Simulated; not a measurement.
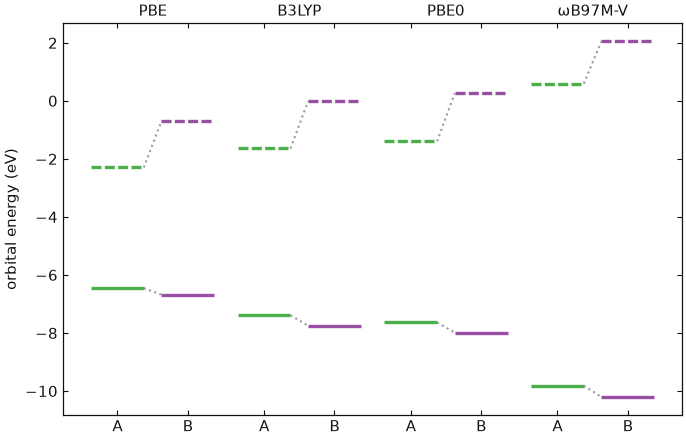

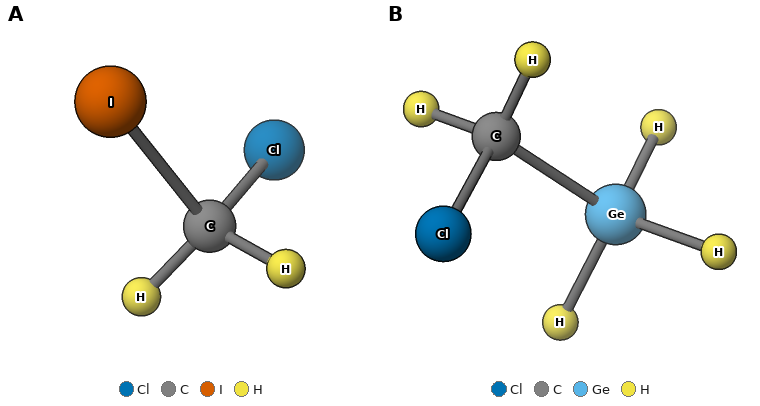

One change: A, CH₂ClI (SMILES ClCI), becomes B, CH₅ClGe (SMILES Cl[CH2][GeH3]). I on C is replaced by GeH₃. HOMO (solid) and LUMO (dashed) computed in def2-TZVPP at PBE0-D4/def2-TZVP geometries, both minima by their frequencies, gas phase. Empty levels above zero depend strongly on the basis.

Question: What does the change do to HOMO and LUMO?

Answer: PBE: the HOMO falls by 0.22 eV, the LUMO rises by 1.59 eV, and the separation goes from 4.16 to 5.97 eV. B3LYP: the HOMO falls by 0.36 eV, the LUMO rises by 1.63 eV, and the separation goes from 5.75 to 7.74 eV. PBE0: the HOMO falls by 0.35 eV, the LUMO rises by 1.66 eV, and the separation goes from 6.24 to 8.25 eV. ωB97M-V: the HOMO falls by 0.39 eV, the LUMO rises by 1.46 eV, and the separation goes from 10.41 to 12.26 eV.

Question: Do the functionals agree on the effect?

Answer: They agree on the direction for both levels; the HOMO shift lies between −0.39 and −0.22 eV and the LUMO shift between 1.46 and 1.66 eV, while the separations themselves differ by up to 6.3 eV between functionals.

Known limits of this run: core potentials past krypton; spin-orbit coupling is left out, and with I it can shift these values.
